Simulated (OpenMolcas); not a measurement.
## Run report: Cm⁴⁺, multiconfigurational calculation (part 2 of 2)

Continued. System: Cm⁴⁺, among 4 point charges of −2 e at 2.35 Å, tetrahedron (Td), whose field is part of the energies. Method: state-averaged CASSCF, active space 6 electrons in the shell 5f, basis ANO-RCC-VDZP, DKH2 scalar Hamiltonian, spin-orbit coupling by RASSI with atomic mean-field integrals (OpenMolcas).

## Log (extracts), continued
```
--- RASSI ---
SPIN-FREE ENERGIES:
  (Shifted by EMIN (a.u.) =     -31195.7224570476)

 SF State       Relative EMIN(au)   Rel lowest level(eV)    D:o, cm**(-1)      L_eff

     1             0.0000000000        0.0000000000              0.0000         3.0
     2             0.0024924595        0.0678232787            547.0316         3.0
     3             0.0024924595        0.0678232787            547.0316         3.0
     4             0.0024924595        0.0678232787            547.0316         3.0
     5             0.0039009527        0.1061503300            856.1602         3.0
     6             0.0039009527        0.1061503300            856.1602         3.0
     7             0.0039009527        0.1061503300            856.1602         3.0
     8             0.0936844849        2.5492847026          20561.3678         2.0
     9             0.0936844849        2.5492847026          20561.3678         2.0
    10             0.0943498042        2.5673889632          20707.3885         2.0
    11             0.0943498042        2.5673889632          20707.3885         2.0
    12             0.0943498042        2.5673889632          20707.3885         2.0
    13             0.1032895052        2.8106506217          22669.4261         8.0
    14             0.1033567504        2.8124804575          22684.1847         8.0
    15             0.1033567504        2.8124804575          22684.1847         8.0
    16             0.1033567504        2.8124804575          22684.1847         8.0
    17             0.1033940245        2.8134947374          22692.3654         8.0
    18             0.1033940245        2.8134947374          22692.3654         8.0
    19             0.1053694436        2.8672486281          23125.9198         8.0
    20             0.1053694436        2.8672486281          23125.9198         8.0
    21             0.1053694436        2.8672486281          23125.9198         8.0
    22             0.1058702231        2.8808755325          23235.8282         8.0
    23             0.1058702231        2.8808755325          23235.8282         8.0
    24             0.1058702231        2.8808755325          23235.8282         8.0
    25             0.1064964864        2.8979170244          23373.2771         8.0
    26             0.1064964864        2.8979170244          23373.2771         8.0
    27             0.1066573903        2.9022954443          23408.5914         8.0
    28             0.1066573903        2.9022954443          23408.5914         8.0
    29             0.1066573903        2.9022954443          23408.5914         8.0
    30             0.1096129048        2.9827190909          24057.2519         4.1
    31             0.1096129048        2.9827190909          24057.2519         4.1
    32             0.1096129048        2.9827190909          24057.2519         4.1
    33             0.1105519199        3.0082709937          24263.3419         4.1
    34             0.1105519199        3.0082709937          24263.3419         4.1
    35             0.1109110194        3.0180425874          24342.1551         4.1
    36             0.1109110194        3.0180425874          24342.1551         4.1
    37             0.1109110194        3.0180425874          24342.1551         4.1
    38             0.1114549354        3.0328432965          24461.5309         4.1
    39             0.1242001381        3.3796579300          27258.7795         5.0
    40             0.1242001381        3.3796579300          27258.7795         5.0
Eigenvalues of complex Hamiltonian:
   -----------------------------------
  (Shifted by EMIN (a.u.) =     -31195.7224570476)

 SO State       Relative EMIN(au)   Rel lowest level(eV)    D:o, cm**(-1)     J-value

     1            -0.0735221411        0.0000000000              0.0000         0.0
     2            -0.0608642736        0.3444381203           2778.0808         0.6
     3            -0.0608642736        0.3444381202           2778.0808         0.7
     4            -0.0608642736        0.3444381204           2778.0808         1.0
     5            -0.0451277077        0.7726518951           6231.8578         1.8
     6            -0.0451277077        0.7726518951           6231.8578         1.7
     7            -0.0451277077        0.7726518950           6231.8578         1.1
     8            -0.0439723531        0.8040906953           6485.4288         1.0
     9            -0.0439723531        0.8040906955           6485.4288         2.0
    10            -0.0306264974        1.1672499271           9414.5056         3.0
    11            -0.0306264975        1.1672499271           9414.5056         2.0
    12            -0.0306264974        1.1672499271           9414.5056         2.0
    13            -0.0305336460        1.1697765433           9434.8841         2.4
    14            -0.0305336460        1.1697765433           9434.8841         2.4
    15            -0.0305336460        1.1697765433           9434.8841         2.4
    16            -0.0300296850        1.1834900219           9545.4908         2.4
    17            -0.0199414590        1.4580046347          11759.6004         3.2
    18            -0.0192259885        1.4774735804          11916.6281         3.0
    19            -0.0192259885        1.4774735803          11916.6281         3.8
    20            -0.0192259885        1.4774735802          11916.6281         2.7
    21            -0.0187761804        1.4897134823          12015.3495         2.9
    22            -0.0187761804        1.4897134823          12015.3495         3.5
    23            -0.0181799033        1.5059390083          12146.2172         3.5
    24            -0.0181799033        1.5059390084          12146.2172         3.0
    25            -0.0181799033        1.5059390083          12146.2172         3.0
    26            -0.0094212366        1.7442744709          14068.5224         3.5
    27            -0.0094212366        1.7442744707          14068.5224         4.7
    28            -0.0094212366        1.7442744708          14068.5224         3.7
    29            -0.0093819083        1.7453446479          14077.1539         3.7
    30            -0.0093819083        1.7453446479          14077.1539         3.7
    31            -0.0093819083        1.7453446479          14077.1539         4.6
    32            -0.0083368115        1.7737831812          14306.5262         4.6
    33            -0.0083368115        1.7737831813          14306.5262         3.3
    34            -0.0082204136        1.7769505298          14332.0726         4.1
    35            -0.0082204136        1.7769505296          14332.0726         3.6
    36            -0.0082204136        1.7769505297          14332.0726         4.2
    37            -0.0018485048        1.9503390011          15730.5449         4.5
    38            -0.0018485048        1.9503390009          15730.5449         5.5
    39            -0.0018485048        1.9503390012          15730.5449         4.3
    40            -0.0017017050        1.9543336278          15762.7637         4.7
    41            -0.0017017050        1.9543336277          15762.7637         4.8
Weights of the five most important spin-orbit-free states for each spin-orbit state.

 SO State  Total energy (au)           Spin-free states, spin, and weights
 -------------------------------------------------------------------------------------------------------
    1        -0.073522       1 3.0  0.0899    4 3.0  0.0805    3 3.0  0.0805    2 3.0  0.0805    5 3.0  0.0757
    2        -0.060864       5 3.0  0.1359    3 3.0  0.1172    1 3.0  0.1137    9 2.0  0.0960    4 3.0  0.0945
    3        -0.060864       4 3.0  0.1291    5 3.0  0.1281    1 3.0  0.1137    2 3.0  0.0854   12 2.0  0.0853
    4        -0.060864       7 3.0  0.1321    6 3.0  0.1318    2 3.0  0.1263    1 3.0  0.1137    3 3.0  0.0973
    5        -0.045128       1 3.0  0.2376    3 3.0  0.1871    2 3.0  0.1608    6 3.0  0.1579    4 3.0  0.0441
    6        -0.045128       1 3.0  0.2376    2 3.0  0.2056    4 3.0  0.1615    7 3.0  0.1470   10 2.0  0.0375
    7        -0.045128       1 3.0  0.2376    4 3.0  0.1863    3 3.0  0.1800    5 3.0  0.1492   11 2.0  0.0392
    8        -0.043972       5 3.0  0.1886    2 3.0  0.1740    6 3.0  0.1640    7 3.0  0.1615    4 3.0  0.1055
    9        -0.043972       7 3.0  0.1812    6 3.0  0.1787    3 3.0  0.1759    5 3.0  0.1541    4 3.0  0.1017
   10        -0.030626       1 3.0  0.1810    3 3.0  0.1525    4 3.0  0.1454    6 3.0  0.1406    7 3.0  0.1405
   11        -0.030626       1 3.0  0.1810    2 3.0  0.1513    4 3.0  0.1486    5 3.0  0.1409    3 3.0  0.1321
   12        -0.030626       1 3.0  0.1810    3 3.0  0.1474    2 3.0  0.1466    5 3.0  0.1403    4 3.0  0.1381
```

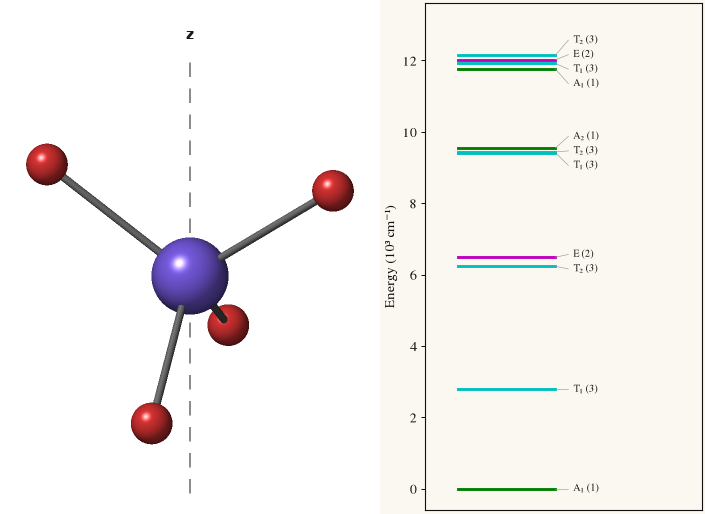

Figure 1. Cm⁴⁺ (5f⁶) among 4 point charges of −2 e at 2.35 Å, arranged as: tetrahedron (Td), with its levels. Labels give the representation in O, Td, D4 or D3 as the site allows (double group for half-integer spin) where it could be assigned and, in brackets, the degeneracy; spin-free states, where drawn, share the zero of the spin-orbit levels. The ground level is A₁, non-degenerate, 56 % from states of spin multiplicity 7 (of the 140 states of multiplicity 5, 91 enter the spin-orbit step), effective J = 0.01, with |mJ| = 0 the largest share (100 %). The next level lies at 2,780 cm⁻¹ (T₁).

## The input
```
&GATEWAY
Coord
1

Cm 0.0 0.0 0.0
Basis=ANO-RCC-VDZP
Group=NoSym
NoMove
AngMom=0.0 0.0 0.0
AMFI
XField
4 Angstrom 0
1.356773 1.356773 1.356773 -2.000000
1.356773 -1.356773 -1.356773 -2.000000
-1.356773 1.356773 -1.356773 -2.000000
-1.356773 -1.356773 1.356773 -2.000000
&SEWARD
&RASSCF
FileOrb=start.orb
Symmetry=1
Spin=7
nActEl=6 0 0
Inactive=43
Ras2=7
CIRoot=7 7 1
SDav=7
CIMx=300
Iter=120 100
PrWF=0.3
OrbListing=Nothing
MaxOrb=0
>>> COPY $Project.JobIph JOB001
&RASSCF
FileOrb=start.orb
Symmetry=1
Spin=5
nActEl=6 0 0
Inactive=43
Ras2=7
CIRoot=140 140 1
SDav=140
CIMx=300
Iter=120 100
PrWF=0.3
OrbListing=Nothing
MaxOrb=0
CIOnly
>>> COPY $Project.JobIph JOB002
&RASSCF
FileOrb=start.orb
Symmetry=1
Spin=3
nActEl=6 0 0
Inactive=43
Ras2=7
CIRoot=162 162 1
SDav=588
CIMx=300
Iter=120 100
PrWF=0.3
OrbListing=Nothing
MaxOrb=0
CIOnly
>>> COPY $Project.JobIph JOB003
&RASSCF
FileOrb=start.orb
Symmetry=1
Spin=1
nActEl=6 0 0
Inactive=43
Ras2=7
CIRoot=162 162 1
SDav=490
CIMx=300
Iter=120 100
PrWF=0.3
OrbListing=Nothing
MaxOrb=0
CIOnly
>>> COPY $Project.JobIph JOB004
&RASSI
NrOfJobIphs=3 7 91 72
1 2 3 4 5 6 7
1 2 3 4 5 6 7 8 9 10 11 12 13 14 15 16 17 18 19 20 21 22 23 24 25 26 27
28 29 30 31 32 33 34 35 36 37 38 39 40 41 42 43 44 45 46 47 48 49 50 51
52 53 54 55 56 57 58 59 60 61 62 63 64 65 66 67 68 69 70 71 72 73 74 75
76 77 78 79 80 81 82 83 84 85 86 87 88 89 90 91
1 2 3 4 5 6 7 8 9 10 11 12 13 14 15 16 17 18 19 20 21 22 23 24 25 26 27
28 29 30 31 32 33 34 35 36 37 38 39 40 41 42 43 44 45 46 47 48 49 50 51
52 53 54 55 56 57 58 59 60 61 62 63 64 65 66 67 68 69 70 71 72
IphNames
JOB001
JOB002
JOB003
EJob
SpinOrbit
DIPRint=1.0
SOCoupling=1000.0
Subsets=2
Property=9
'ANGMOM' 1 'ANGMOM' 2 'ANGMOM' 3 'MLTPL  1' 1 'MLTPL  1' 2 'MLTPL  1' 3
'AMFI' 1 'AMFI' 2 'AMFI' 3
SOProperty=3
'ANGMOM' 1 'ANGMOM' 2 'ANGMOM' 3
```

The file start.orb holds starting orbitals from an earlier step. A driver script formed the levels outside the program, from RASSI's spin-orbit matrix and the active-space energies, averaged over the components of each term or state.

Command:
```bash
OMP_NUM_THREADS=1 MOLCAS_MEM=2252 MOLCAS_PROJECT=a pymolcas a.inp > a.log  # once for each step of the input, in one work folder
```

## Summary

- outcome: converged
- energy of the lowest spin-free term: −31195.72246 hartree
- energy of the lowest spin-orbit level: −31195.79598 hartree
- largest spread among components of a term: 0.0 cm⁻¹
- hardware: 1 CPU thread, shared host
- wall time: 1.9 min

## Remarks

Without dynamic correlation the splittings between terms come out too large, often by 20 to 50 %. Caveats: high states of lower spin cut, order of 5f levels may be wrong; point charges have no covalency; spin-free states above about 40,000 cm⁻¹ are left out of the spin-orbit step.
